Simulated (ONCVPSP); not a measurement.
# Nickel: generating and testing an ONCV potential

Aim: build the potential from the settings below, then test how well it stands in for the atom: other configurations, scattering, ghost states and the plane-wave cutoff that it needs.

The numbers are computed with ONCVPSP 4.0.1.1 (patched build) (PBE, scalar-relativistic, spin-unpolarised reference atom).

**1. The design**

The settings as typed:

* element: nickel (Ni, Z = 28)
* type: optimised norm-conserving Vanderbilt (ONCV)
* frozen core: [Ne]
* valence charge: 18
* reference configuration: 3s2 3p6 3d8 4s2
* partial waves: 3s+4s: rc 1.20 bohr, ncon 5, nbas 10, qcut 9.1 1/bohr, 2 projectors; 3p: rc 0.95 bohr, ncon 4, nbas 8, qcut 16.6 1/bohr, 1 projector; 3d: rc 1.55 bohr, ncon 4, nbas 7, qcut 11.4 1/bohr, 3 projectors, debl 0.4 Ha
* local potential: polynomial inside 0.95 bohr (lpopt 3, dvloc0 0 Ha)
* core correction: Teter function, fcfact 2.75, rcfact 1.7

The nodes and maxima of the atom's own shells, from an earlier all-electron run, set the scale for the radii.

All-electron outer shells of the reference configuration (PBE, scalar-relativistic, ld1.x):

```csv
shell,level (eV),outermost node (bohr),outermost maximum (bohr)
2p,-844.68,–,0.16
3s,-111.06,0.30,0.64
3p,-71.39,0.27,0.65
3d,-8.87,–,0.63
4s,-5.64,0.92,2.24
4p,-1.22,1.00,3.17
```

**2. Generating the potential**

Contents of Ni.dat:

```
# ATOM AND REFERENCE CONFIGURATION
# atsym  z   nc   nv     iexc    psfile
  Ni 28.00    3    4        4      upf
#
#   n    l    f
    1    0    2.00
    2    0    2.00
    2    1    6.00
    3    0    2.00
    3    1    6.00
    3    2    8.00
    4    0    2.00
#
# PSEUDOPOTENTIAL AND OPTIMIZATION
# lmax
    2
#
#   l,   rc,      ep,       ncon, nbas, qcut
    0    1.20    0.00    5   10    9.10
    1    0.95    0.00    4    8   16.60
    2    1.55    0.00    4    7   11.40
#
# LOCAL POTENTIAL
# lloc, lpopt,  rc(5),   dvloc0
    4    3    0.95    0.00
#
# VANDERBILT-KLEINMAN-BYLANDER PROJECTORs
# l, nproj, debl
    0    2    2.90
    1    1    2.40
    2    3    0.40
#
# MODEL CORE CHARGE
# icmod, fcfact, rcfact
    3    2.75    1.70
#
# LOG DERIVATIVE ANALYSIS
# epsh1, epsh2, depsh
   -6.00    5.00    0.04
#
# OUTPUT GRID
# rlmax, drl
    6.00    0.01
#
# TEST CONFIGURATIONS
# ncnf
    4
# nvcnf
#   n    l    f
    4
    3    0    2.00
    3    1    6.00
    3    2    8.00
    4    0    1.00
#
    4
    3    0    2.00
    3    1    6.00
    3    2    8.00
    4    0    0.00
#
    4
    3    0    2.00
    3    1    6.00
    3    2    7.00
    4    0    0.00
#
    4
    3    0    2.00
    3    1    6.00
    3    2    9.00
    4    0    1.00
#
```

Started as:

```console
$ oncvpsp.x < Ni.dat > Ni.out
```

Output in Ni.out (without the consistency checks and plot data):

```text
ONCVPSP  (Optimized Norm-Conservinng Vanderbilt PSeudopotential)
scalar-relativistic version 4.0.1.1, modified

#   n    l    f        energy (Ha)
    1    0    2.00    -3.0179302E+02
    2    0    2.00    -3.6081658E+01
    2    1    6.00    -3.1041524E+01
    3    0    2.00    -4.0813551E+00
    3    1    6.00    -2.6234603E+00
    3    2    8.00    -3.2611809E-01
    4    0    2.00    -2.0737762E-01

Reference configufation results
  iterations    31
  all-electron total energy (Ha)   -1.52053716D+03

Begin loop to  construct optimized pseudo wave functions
and semi-local pseudopoentials for all angular momenta

Calculating optimized projector #   1

 for l=   0

    Fraction of norm inside rc  0.936709
    Optimizing pswf for qcut=   9.10 a_B^-1,  ecut=  41.38 Ha
    Residual kinetic energy error=  1.45D-04 Ha

    Energy error per electron        Cutoff
         Ha          eV             Ha
         0.01000     0.27211       25.23
         0.00100     0.02721       34.49
         0.00010     0.00272       52.52
         0.00001     0.00027      195.49

Calculating optimized projector #   2

 for l=   0

    Fraction of norm inside rc  0.035051
    Optimizing pswf for qcut=   9.10 a_B^-1,  ecut=  41.38 Ha
    Residual kinetic energy error=  4.15D-05 Ha

    Energy error per electron        Cutoff
         Ha          eV             Ha
         0.01000     0.27211        9.11
         0.00100     0.02721       28.86
         0.00010     0.00272       38.09
         0.00001     0.00027       67.04

Calculating optimized projector #   1

 for l=   1

    Fraction of norm inside rc  0.749817
    Optimizing pswf for qcut=  16.62 a_B^-1,  ecut= 138.09 Ha
    Residual kinetic energy error=  2.27D-08 Ha

    Energy error per electron        Cutoff
         Ha          eV             Ha
         0.01000     0.27211       30.84
         0.00100     0.02721       67.59
         0.00010     0.00272       89.13
         0.00001     0.00027      104.83

   Wellstate for l =  2  n =  4
     eigenvalue =   0.0739
     asymptotic potential =   0.5739
     half-point radius = 20.3352

   Wellstate for l =  2  n =  5
     eigenvalue =   0.4739
     asymptotic potential =   0.9739
     half-point radius =  8.9717

Calculating optimized projector #   1

 for l=   2

    Fraction of norm inside rc  0.848575
    Optimizing pswf for qcut=  11.40 a_B^-1,  ecut=  64.96 Ha
    Residual kinetic energy error=  3.06D-07 Ha

    Energy error per electron        Cutoff
         Ha          eV             Ha
         0.01000     0.27211       39.73
         0.00100     0.02721       47.05
         0.00010     0.00272       53.14
         0.00001     0.00027       57.71

Calculating optimized projector #   2

 for l=   2

    Fraction of norm inside rc  0.005735
    Optimizing pswf for qcut=  11.40 a_B^-1,  ecut=  64.96 Ha
    Residual kinetic energy error=  3.19D-09 Ha

    Energy error per electron        Cutoff
         Ha          eV             Ha
         0.01000     0.27211       18.63
         0.00100     0.02721       31.20
         0.00010     0.00272       40.93
         0.00001     0.00027       48.36

Calculating optimized projector #   3

 for l=   2

    Fraction of norm inside rc  0.029956
    Optimizing pswf for qcut=  11.40 a_B^-1,  ecut=  64.96 Ha
    Residual kinetic energy error=  5.32D-08 Ha

    Energy error per electron        Cutoff
         Ha          eV             Ha
         0.01000     0.27211       30.00
         0.00100     0.02721       40.37
         0.00010     0.00272       48.37
         0.00001     0.00027       54.96

Construct Vanderbilt / Kleinmman-Bylander projectors

B matrix Hermiticity error, ll=   0
   1   2    4.1636E-04

  Orthonormal projector coefficients  1.1024E+01  2.0826E+00

B matrix Hermiticity error, ll=   2
   1   2    9.6880E-06
   1   3   -4.7395E-05
   2   3    2.2639E-06

  Orthonormal projector coefficients -1.6681E+01 -6.4172E+00 -1.6911E+00

Model core correction analysis
  based on d2Exc/dn_idn_j

d2excae - all-electron derivatives

   -4.366262D-02   -4.047965D-02   -2.932659D-02   -1.880464D-03
   -4.047985D-02   -3.883720D-02   -2.894607D-02   -2.235711D-03
   -2.932700D-02   -2.894630D-02   -2.657990D-02   -6.554948D-03
   -1.880311D-03   -2.235406D-03   -6.553522D-03   -3.205955D-02

d2excps - pseudofunction derivatives with no core correction

   -5.217851D-02   -4.235303D-02   -2.902907D-02   -2.646447D-03
   -4.235473D-02   -4.061219D-02   -3.021319D-02   -2.445414D-03
   -2.902939D-02   -3.021336D-02   -2.778858D-02   -6.346188D-03
   -2.646643D-03   -2.445128D-03   -6.344759D-03   -3.208695D-02

rms 2nd derivative error    2.357100E-03

rmatch, rhocmatch    0.3825   52.1566

Teter function model core charge with specified parameters

d2excps - pseudofunction derivatives with core correction

   -3.858194D-02   -3.648707D-02   -2.732111D-02   -1.794081D-03
   -3.648704D-02   -3.619690D-02   -2.860461D-02   -2.102864D-03
   -2.732113D-02   -2.860467D-02   -2.721767D-02   -6.243826D-03
   -1.793914D-03   -2.102555D-03   -6.242396D-03   -3.203362D-02

rms 2nd derivative error    2.144728E-03

Pseudoatom total energy -166.098611

Diagnostic tests using Vanderbilt-Kleinman-Bylander pseudopotentials
  1 or more projectors used as specified by nproj input data

   l    rcore       rmatch      e in        delta e   norm test  slope test

   0   1.2063078   1.2429339  -4.0813551   0.0000092   1.0002009   1.0001896
   0   1.2063078   1.2429339  -0.2073776   0.0000071   1.0000583   1.0000456

   1   0.9552936   0.9842984  -2.6234603  -0.0000463   0.9999899   1.0000280

   2   1.5508626   1.5979501  -0.3261181  -0.0000028   1.0001259   1.0001350
   2   1.5508626   1.5979501   0.0738819  -0.0000009   1.0001957   1.0001957
   2   1.5508626   1.5979501   0.4738819   0.0000019   1.0002268   1.0002268

 Testing for bound ghosts
   n   l    E NL Schr. Eq   E Basis Diag.   E Cutoff

   1   0       -4.081346       -4.081343    308.57
   2   0       -0.207371       -0.017359    308.57

   2   1       -2.623507       -2.622690    243.83

   3   2       -0.326121       -0.324995    143.42

 Testing for highly-localized positive-energy ghosts
       l    <radius>/rc     E Basis Diag.   E Cutoff

Test configuration 0

   n   l     f        eae           eps        diff
   1   0  2.0000 -301.79302479
   2   0  2.0000  -36.08165790
   2   1  6.0000  -31.04152425
   3   0  2.0000   -4.08135507   -4.08134586    9.20D-06
   3   1  6.0000   -2.62346029   -2.62350664   -4.63D-05
   3   2  8.0000   -0.32611809   -0.32612093   -2.84D-06
   4   0  2.0000   -0.20737762   -0.20737052    7.10D-06

    Total energies and differences
      AE_ref= -1.52053716D+03  AE_tst= -1.52053716D+03  dif=  0.00D+00
      PS_ref= -1.66098611D+02  PS_tst= -1.66098611D+02  dif= -9.89D-12
      PSP excitation error=  9.89D-12

Test configuration 1

   n   l     f        eae           eps        diff
   1   0  2.0000 -302.12970706
   2   0  2.0000  -36.41105929
   2   1  6.0000  -31.37153017
   3   0  2.0000   -4.41610021   -4.41660843   -5.08D-04
   3   1  6.0000   -2.95872329   -2.95891932   -1.96D-04
   3   2  8.0000   -0.65871516   -0.65930891   -5.94D-04
   4   0  1.0000   -0.48450941   -0.48436654    1.43D-04

    Total energies and differences
      AE_ref= -1.52053716D+03  AE_tst= -1.52019455D+03  dif=  3.43D-01
      PS_ref= -1.66098611D+02  PS_tst= -1.65756032D+02  dif=  3.43D-01
      PSP excitation error=  3.18D-05

Test configuration 2

   n   l     f        eae           eps        diff
   1   0  2.0000 -302.52322818
   2   0  2.0000  -36.79354193
   2   1  6.0000  -31.75492161
   3   0  2.0000   -4.80484065   -4.80644944   -1.61D-03
   3   1  6.0000   -3.34774717   -3.34843197   -6.85D-04
   3   2  8.0000   -1.04241554   -1.04398976   -1.57D-03

    Total energies and differences
      AE_ref= -1.52053716D+03  AE_tst= -1.51955692D+03  dif=  9.80D-01
      PS_ref= -1.66098611D+02  PS_tst= -1.65118573D+02  dif=  9.80D-01
      PSP excitation error=  2.04D-04

Test configuration 3

   n   l     f        eae           eps        diff
   1   0  2.0000 -303.27509033
   2   0  2.0000  -37.56643301
   2   1  6.0000  -32.52586860
   3   0  2.0000   -5.53382286   -5.53414947   -3.27D-04
   3   1  6.0000   -4.06840434   -4.06813878    2.66D-04
   3   2  7.0000   -1.72953876   -1.72537169    4.17D-03

    Total energies and differences
      AE_ref= -1.52053716D+03  AE_tst= -1.51818005D+03  dif=  2.36D+00
      PS_ref= -1.66098611D+02  PS_tst= -1.63742173D+02  dif=  2.36D+00
      PSP excitation error=  6.76D-04

Test configuration 4

   n   l     f        eae           eps        diff
   1   0  2.0000 -301.61056432
   2   0  2.0000  -35.87778085
   2   1  6.0000  -30.83974589
   3   0  2.0000   -3.89575397   -3.89595971   -2.06D-04
   3   1  6.0000   -2.44273859   -2.44193057    8.08D-04
   3   2  9.0000   -0.17070397   -0.17142881   -7.25D-04
   4   0  1.0000   -0.16510629   -0.16446165    6.45D-04

    Total energies and differences
      AE_ref= -1.52053716D+03  AE_tst= -1.52059584D+03  dif= -5.87D-02
      PS_ref= -1.66098611D+02  PS_tst= -1.66158173D+02  dif= -5.96D-02
      PSP excitation error=  8.88D-04
```

Run time: 5.9 s. Hardware: 1 thread of Neoverse-N1, shared host.

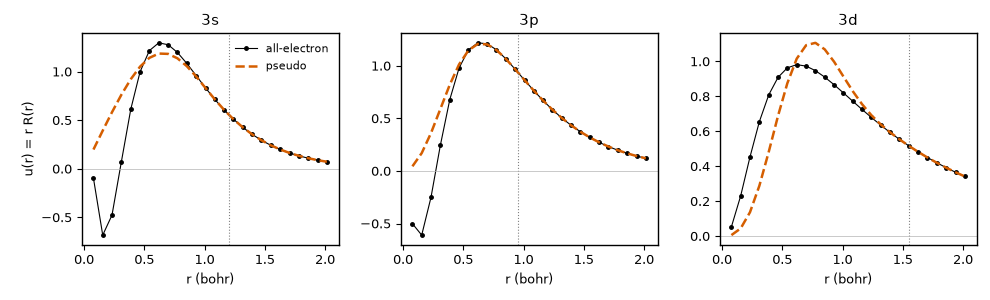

Bound waves of the atom and their pseudo partners (3s, 3p, 3d), with the matching radii dotted. The curves join 26 sampled radii, too few to resolve the innermost nodes.

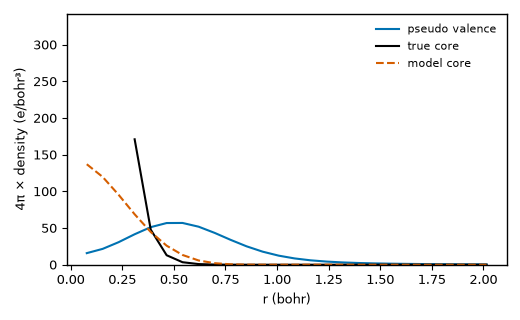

Valence density, true core and model core. The true core is left out near the nucleus, where the program caps it.

**3. Transferability, from the output's test configurations**

Excitation and ionisation energies from 3s2 3p6 3d8 4s2, with the error of the potential.

| valence configuration | charge | ΔE all-electron (eV) | error AE − PS (meV) |
| --- | --- | --- | --- |
| 3s2 3p6 3d8 4s1 | +1 | 9.323 | +0.9 |
| 3s2 3p6 3d8 4s0 | +2 | 26.674 | +5.6 |
| 3s2 3p6 3d7 4s0 | +3 | 64.140 | +18 |
| 3s2 3p6 3d9 4s1 | 0 | -1.597 | +24 |

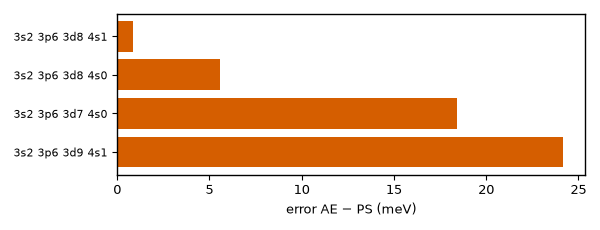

Error of the potential in each test configuration.

**4. Does it scatter like the atom?**

Taken from the files of the generation run. The phase is arctan(r·R′/R) of the radial function R, unwrapped, with energies in Ha. A pole is an energy at which the radial function vanishes at the test radius. The pseudo phase is shifted by a multiple of π to meet the all-electron one at the reference energy. Levels narrower than the energy grid can be missing from the poles. The last column is the largest difference on the grid between −0.5 and +0.5 Ha.

```tsv
channel	radius (bohr)	reference (Ha)	poles AE	poles PS	window around the reference with phases within 0.05 rad (Ha)	largest difference near zero (rad)
s	1.22	-0.21	-3.28	-3.28	the whole range	0.000
p	0.97	-2.62	0.44	0.42	the whole range	0.001
d	1.57	-0.33	0.10	0.10	the whole range	0.000
```

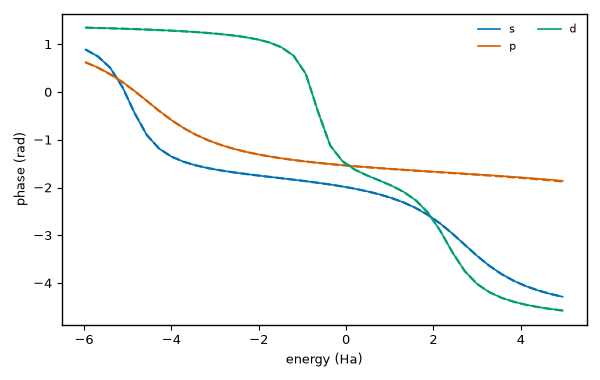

All-electron (solid) and pseudo (dashed) phases against energy.

**5. Convergence and ghost test**

Read off the output, the cutoffs (Ha) at which the residual kinetic energy of the hardest occupied pseudo-wave falls to 1 and 0.1 mHa per electron: 68 Ha and 89 Ha.

The program's own ghost test: no bound ghost flagged; no localised positive-energy state flagged.

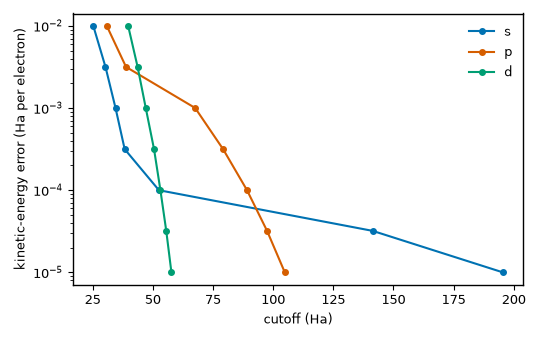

Convergence profile of the first projector's wave in each channel.

**6. Summary of results**

```
                                                quantity                         value
  cutoffs for 1 and 0.1 mHa per electron, occupied waves               68 Ha and 89 Ha
                                            bound ghosts                    none found
                                          GHOST(+) flags            none at low energy
                            largest test error (AE − PS)  +24 meV, for 3s2 3p6 3d9 4s1
largest phase difference near zero energy, channels read                     0.001 rad
 rms error of d²Exc/dn², without and with the model core             2.36 and 2.14 mHa
```

By total energies transferability is good: the largest error is 24 meV on 1.6 eV, for 3s2 3p6 3d9 4s1. It counts as very hard, with 68 Ha needed at the looser tolerance. At the looser tolerance the 3p wave is the slowest; 3d needs 47 Ha. The program's ghost test flags no bound state. Near zero energy the phases of the channels with partial waves agree within 0.001 rad.
